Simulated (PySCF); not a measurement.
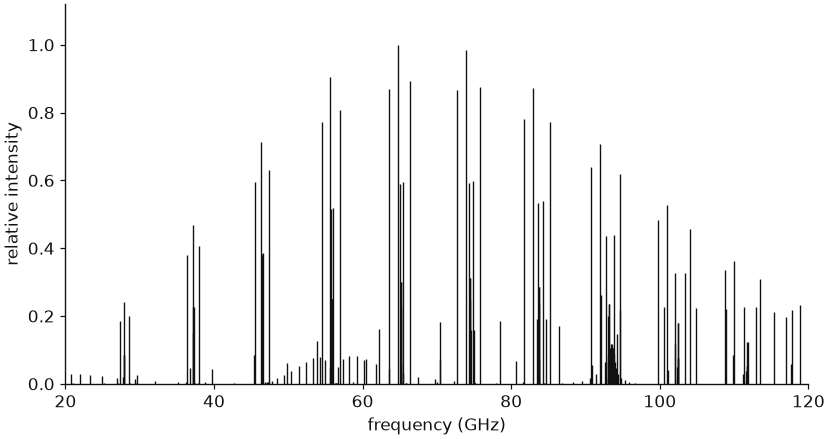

Simulated rotational absorption lines between 20 and 120 GHz at 8 K: rigid rotor with the equilibrium constants and dipole of one optimised conformer (PBE0-D3(BJ)/def2-SVP, PySCF 2.14.0), commonest isotopes; no centrifugal distortion, hyperfine structure, internal rotation or nuclear-spin weights; lines within 1 MHz of each other are summed.

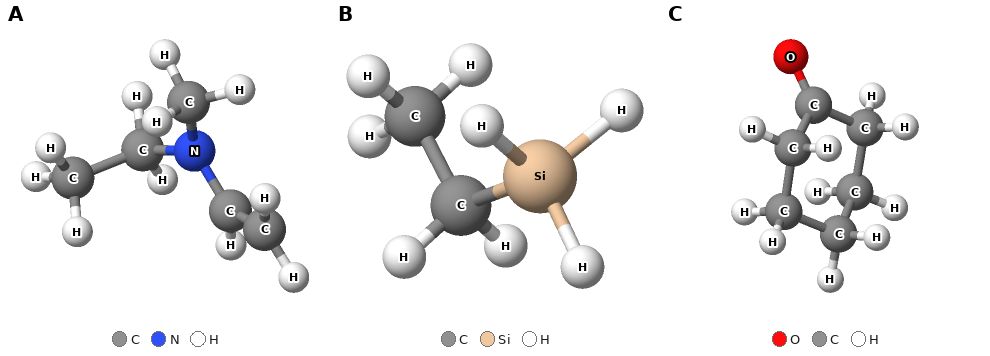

Which molecule gives this spectrum? Choose among the lettered structures.

Structure B, C₂H₈Si, SMILES CC[SiH3]. Rotational constants A, B, C = 23.36, 4.850, 4.448 GHz, |μa|, |μb|, |μc| = 0.78, 0.36, 0.00 D.

Known limits of this run: coarse grid, loose stop and no frequency check, small forces are noise and the end may be a saddle.

Run times: 3 timed runs behind this (PBE0-D3(BJ)/def2-SVP geometry optimisation; inputs of 11 to 17 atoms) took 8.6 to 62 s of wall time each, on one thread (processor not recorded).
